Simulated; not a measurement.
# LuAlN2: single-point calculation (part 1 of 2)

System: LuAlN2 (P4/mmm, 4 atoms in the cell).
Method: DFT, HSE06, plane waves, PAW, no spin polarisation (unnamed code).

The structure was built on a prototype by a generator; it need not be a known phase. The geometry comes from this level: r2SCAN.

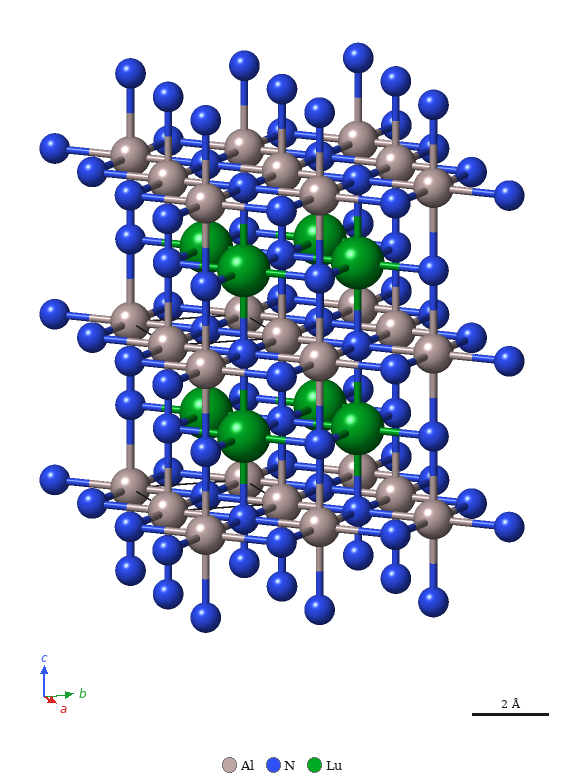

*The structure (ball-and-stick view of the cell of the calculation, repeated 2 × 2 × 2, seen slightly off an axis; bonded neighbours outside the cell are drawn too). An atom can appear more than once, as a periodic image.*

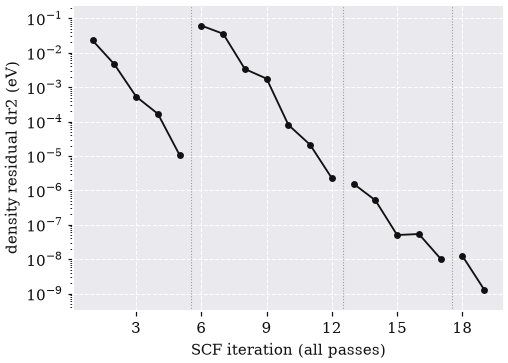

*Convergence of the self-consistent field: density residual dr2 against the SCF iteration. The run starts with a semilocal functional; after that each stretch between dotted lines is one SCF of the hybrid functional between two exact rebuilds of the exchange operator by the outer loop. Early passes are stopped at a loose threshold.*

The passes take 5, 7, 5 and 2 iterations.

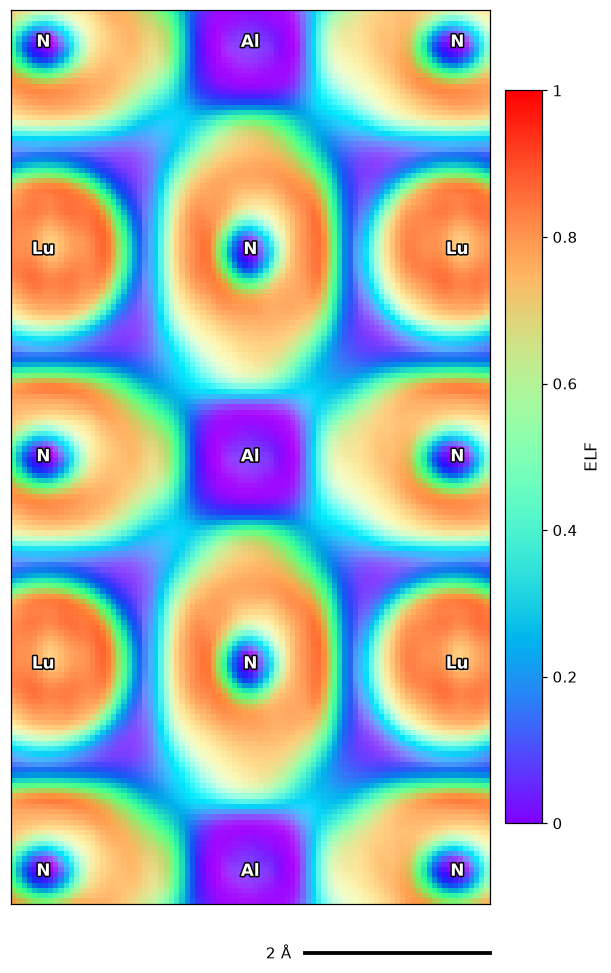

*ELF on the (110) plane of the conventional cell.*

Al–N (2.24 Å): the ELF is about 0.70 at the midpoint. Lu–N (2.24 Å): the ELF peaks at about 0.85 in the valence shell of N, 0.6 Å from its nucleus, and drops to about 0.15 between the two atoms. The strong features right at Lu lie inside the PAW spheres (semicore, d or f shells) and say nothing about bonding. The fields are those of the smooth PAW valence density.

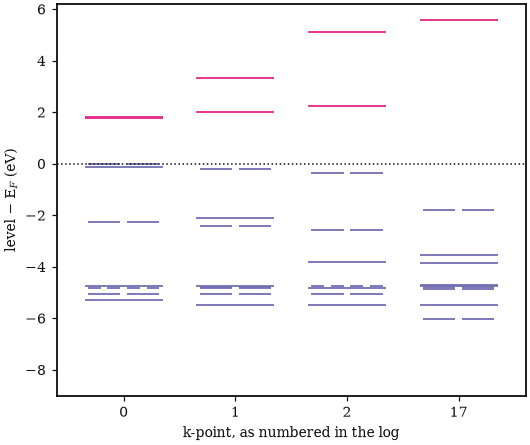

*Kohn–Sham levels near the Fermi level (dotted) at the few k-points that the log prints; levels within 0.02 eV of each other stand side by side.*

Among these points the highest filled and lowest empty levels are 1.79 eV apart, which is the gap on the mesh.

The input that produced these results follows, with the program's output.

The input:
```yaml
crystal:
  lattice:
    - [3.1709141828, 0.0, 0.0]
    - [0.0, 3.1709141828, 0.0]
    - [0.0, 0.0, 4.4782944387]
  atoms:
    - { symbol: Al, position: [0.0, 0.0, 0.0] }
    - { symbol: "N", position: [0.0, 0.0, 0.5] }
    - { symbol: Lu, position: [0.5, 0.5, 0.5] }
    - { symbol: "N", position: [0.5, 0.5, 0.0] }
kpoints:
  mp_grid: { grid: [4, 4, 4] }
  band_path:
    path:
      - [0.0, 0.0, 0.0]
      - [0.0, 0.5, 0.0]
      - [0.5, 0.5, 0.0]
      - [0.0, 0.0, 0.5]
      - [0.0, 0.5, 0.5]
      - [0.5, 0.5, 0.5]
      - [0.0, 0.0, -0.005208]
    npoints: 1
hamiltonian:
  xc: hse06
scf:
  occupations: { method: fixed }
  n_extra_bands: 5
output:
  forces: true
  stress: true
  eigenvalues: true
  write_density: true
  write_potential: true
  elf: true
  volumetric_format: npy
```

Command:
```bash
dft run input.yaml --threads 4 --pin off --max-ram 3686MiB --backend cpu --events-out ev --progress --plain --runs-dir out
```

What the program printed:
```
Warning: output.stress: scf.convergence.dr2_threshold = 1e-7 eV (the SCF's general default) is looser than the 4e-10 eV advised for a printed stress (1e-10 eV for each atom of the cell: 4). What an SCF threshold leaves in a stress goes as its square root, and in the free energy as the threshold itself, and one threshold admits the most on a small cell: of the crystals measured, under no hybrid functional and no lock of the moments, on runs that ended without the residual-converged pass, on stresses that held no estimate of that error, the worst erred by over 100 MPa in a component at 1e-7 eV an atom and by under 5 at 1e-10. Set scf.convergence.dr2_threshold to 4e-10 eV or tighter. The threshold is an SCF's pass mark: one that does not reach it within its budget of iterations ends unconverged, or closes short of it on a stop that the run arms, and scf.convergence.dr2_threshold's page says what that costs each kind of run
Warning: output.stress: scf.exx.energy_threshold = 1e-6 eV is looser than the 4e-8 eV advised for a stress under a hybrid functional (1e-8 eV for each atom of the cell: 4). Every SCF of the exchange loop can meet its threshold on dr2 while the loop round them stops early: no threshold on dr2 bounds what that leaves in the stress. Set scf.exx.energy_threshold to 4e-8 eV or tighter. The threshold is the loop's pass mark: a loop that does not reach it within its budget of cycles ends unconverged, and scf.exx.energy_threshold's page has the law
scf.n_extra_bands = 5 over 19 filled bands (N_el = 38.0): the run solves 24 bands
Engine: dft, aarch64-unknown-linux-gnu
Pseudopotentials: kind: paw
Pseudopotential: Al, paw, valence charge 3, recommended cutoff 420 eV (normal), Al.paw
Pseudopotential: N, paw, valence charge 5, recommended cutoff 420 eV (normal), N.paw
Pseudopotential: Lu, paw, valence charge 25, recommended cutoff 420 eV (normal), Lu.paw
Functional definition: HSE06
  parameter a = 0.25
  parameter omega = 0.11/bohr
  exchange = pbe_x - a*pbe_x_sr(omega) + a*exact_x_sr(omega)
  correlation = pbe_c
davidson cushion auto → on  (no smearing: the cushion is to keep the highest requested band from converging to the state above it; pin scf.eigensolver.cushion to override)
Crystal: 4 atoms, lattice volume = 45.028 Å³
Basis set: ecut = 420 eV, 903 PW (Γ), exchange–correlation on 48×48×60 points (8 copies of the dense FFT grid, shifted against one another)
Bands: 24, of which v1, the nominal top of the filled ones, is band 19 counted from 1 (18 counted from 0)
Symmetry: 16 space group operations
Space group: P4/mmm (ITA 123), of the structure as read, at distance tolerance 3.6e-5 Å
k-points: 18 of 64
Non-local potential: Al, projectors of the file, l = 0: 2, l = 1: 2, l = 2: 1
Non-local potential: N, projectors of the file, l = 0: 2, l = 1: 2, l = 2: 1
Non-local potential: Lu, projectors of the file, l = 0: 3, l = 1: 2, l = 2: 2, l = 3: 3
PAW form: soft (Blöchl's): semilocal exchange-correlation on the pseudo side does not see the compensation charge
PAW frozen core: Al, regenerated for the run's functional, and the local potential with it (the file was generated under x = pbe(κ = 0.804, μ = 0.2195149727645171), c = pbe(β = 0.06672455060314922))
PAW frozen core: N, regenerated for the run's functional, and the local potential with it (the file was generated under x = pbe(κ = 0.804, μ = 0.2195149727645171), c = pbe(β = 0.06672455060314922))
PAW frozen core: Lu, regenerated for the run's functional, and the local potential with it (the file was generated under x = pbe(κ = 0.804, μ = 0.2195149727645171), c = pbe(β = 0.06672455060314922))
PAW one-centre angular grid: Al, 110 points (default); XC on 64 Gauss nodes
PAW one-centre angular grid: N, 110 points (default); XC on 64 Gauss nodes
PAW one-centre angular grid: Lu, 590 points (default); XC on 96 Gauss nodes
Initial density: superposition of atomic densities (neutral atoms: chi_scale 0, normalization atom), corrected by the library's trained network
Initial wavefunctions: pseudopotential atomic-orbital guess
Functional: x = pbe(κ = 0.804, μ = 0.2195149727645171), c = pbe(β = 0.06672455060314922), warm-up for x = pbe(κ = 0.804, μ = 0.2195149727645171) + 0.25 (exact − pbe) at short range (hse, ω = 0.20786987370883472 Å⁻¹), c = pbe(β = 0.06672455060314922); HSE06 as pw.x's `hse` composes it (authors' and Libxc's form: `xc: wpbeh`)
SCF iter   1: F=—  HF=-16042.321510 eV  |F-HF|=—  |Δ(HF+E_count)|=         —  Δρ=5.90e-3  dr2=2.28e-2  ethr=1.77e-3  ⟨swp⟩=6.6  Hψ=2035  notcnv=0
preconditioner: auto → none  [insulator: Δε(μ)=0.550 eV  Ē_g=13.380 eV  n_scr=14 (ndim 8)  ℏωp=33.2 eV  f_vac=0.000]
SCF iter   2: F=—  HF=-16042.320507 eV  |F-HF|=—  |Δ(HF+E_count)|=   1.00e-3  Δρ=3.84e-3  dr2=4.62e-3  ethr=5.99e-5  ⟨swp⟩=4.4  Hψ=1608  notcnv=0  defer=2
SCF iter   3: F=—  HF=-16042.317169 eV  |F-HF|=—  |Δ(HF+E_count)|=   3.34e-3  Δρ=1.30e-3  dr2=5.34e-4  ethr=1.22e-5  ⟨swp⟩=4.0  Hψ=1431  notcnv=0
SCF iter   4: F=—  HF=-16042.317064 eV  |F-HF|=—  |Δ(HF+E_count)|=   1.05e-4  Δρ=5.39e-4  dr2=1.68e-4  ethr=1.40e-6  ⟨swp⟩=3.7  Hψ=1293  notcnv=0
iter 5 solved again at ethr=2.85e-8 eV; its pass at ethr=4.43e-7 eV (dr2=1.08e-5 eV) is discarded
SCF iter   5: F=-16042.317013 eV  HF=-16042.317015 eV  |F-HF|=2.17e-6  |Δ(HF+E_count)|=   4.90e-5  Δρ=2.06e-4  dr2=1.06e-5  ethr=2.85e-8  ⟨swp⟩=4.0  Hψ=2217  notcnv=0
SCF 1 stopped early in 5 iterations: F = -16042.317013 eV  dr2 = 1.06e-5
  greatest PAW one-centre occupation: 0.998 electrons in one spin orbital (limit 2), on the Lu atom at site 2 (counted from 0), in its partial waves of l = 0
Initial density: handed on by an earlier stage of this run
Initial wavefunctions: those handed on with the density
Functional: x = pbe(κ = 0.804, μ = 0.2195149727645171) + 0.25 (exact − pbe) at short range (hse, ω = 0.20786987370883472 Å⁻¹), c = pbe(β = 0.06672455060314922); HSE06 as pw.x's `hse` composes it (authors' and Libxc's form: `xc: wpbeh`)
Exchange kernel: α = 0.2500, screened, ω = 0.2079 Å⁻¹, Wigner–Seitz truncation, v(0) = 1010.4061 eV·Å³, q-mesh 4×4×4, nearest image of the exchange supercell L = 12.68 Å, pair-density grid 18×18×24, without the augmentation charges, whose exchange is taken in its separable form by FFT convolution over the k-point mesh (sized by the pseudopotential files, 24×24×30 at the most), smooth part of the exact exchange by density-matrix convolution
Frozen-core exchange: fock
SCF iter   1: F=—  HF=-16042.541813 eV  |F-HF|=—  |Δ(HF+E_count)|=         —  Δρ=1.48e-2  dr2=6.17e-2  ethr=2.78e-7  ⟨swp⟩=8.6  Hψ=2706  notcnv=0
preconditioner: auto → none  [insulator: Δε(μ)=1.813 eV  Ē_g=16.289 eV  n_scr=14 (ndim 8)  ℏωp=33.2 eV  f_vac=0.000]
SCF iter   2: F=—  HF=-16042.480000 eV  |F-HF|=—  |Δ(HF+E_count)|=   6.18e-2  Δρ=9.32e-3  dr2=3.58e-2  ethr=2.78e-7  ⟨swp⟩=6.0  Hψ=2240  notcnv=0
SCF iter   3: F=—  HF=-16042.445318 eV  |F-HF|=—  |Δ(HF+E_count)|=   3.47e-2  Δρ=2.93e-3  dr2=3.38e-3  ethr=2.78e-7  ⟨swp⟩=5.3  Hψ=2040  notcnv=0
SCF iter   4: F=—  HF=-16042.464261 eV  |F-HF|=—  |Δ(HF+E_count)|=   1.89e-2  Δρ=1.88e-3  dr2=1.77e-3  ethr=2.78e-7  ⟨swp⟩=5.1  Hψ=1865  notcnv=0  defer=1
SCF iter   5: F=—  HF=-16042.463415 eV  |F-HF|=—  |Δ(HF+E_count)|=   8.46e-4  Δρ=3.44e-4  dr2=8.02e-5  ethr=2.78e-7  ⟨swp⟩=4.2  Hψ=1679  notcnv=0
SCF iter   6: F=—  HF=-16042.463662 eV  |F-HF|=—  |Δ(HF+E_count)|=   2.47e-4  Δρ=2.28e-4  dr2=2.12e-5  ethr=1.40e-7  ⟨swp⟩=4.1  Hψ=1298  notcnv=0
SCF iter   7: F=-16042.463652 eV  HF=-16042.463655 eV  |F-HF|=3.16e-6  |Δ(HF+E_count)|=   6.23e-6  Δρ=6.81e-5  dr2=2.25e-6  ethr=5.19e-8  ⟨swp⟩=3.1  Hψ=1070  notcnv=0
SCF 2 stopped early in 7 iterations: F = -16042.463652 eV  dr2 = 2.25e-6
  greatest PAW one-centre occupation: 0.999 electrons in one spin orbital (limit 2), on the Lu atom at site 2 (counted from 0), in its partial waves of l = 0
hybrid outer 1: dexx = +1.995e-2 eV, tail = 4.96e-4 eV
Exchange kernel: α = 0.2500, screened, ω = 0.2079 Å⁻¹, Wigner–Seitz truncation, v(0) = 1010.4061 eV·Å³, q-mesh 4×4×4, nearest image of the exchange supercell L = 12.68 Å, pair-density grid 18×18×24, without the augmentation charges, whose exchange is taken in its separable form by FFT convolution over the k-point mesh (sized by the pseudopotential files, 24×24×30 at the most), smooth part of the exact exchange by density-matrix convolution
Frozen-core exchange: fock
```

Timing: the HSE06 single point behind this (4 atoms in its input) took 28 s of wall time on 4 threads of Arm Neoverse V1, with a peak memory of 0.89 GiB. The host was shared with other jobs. The unnamed code was a development build.
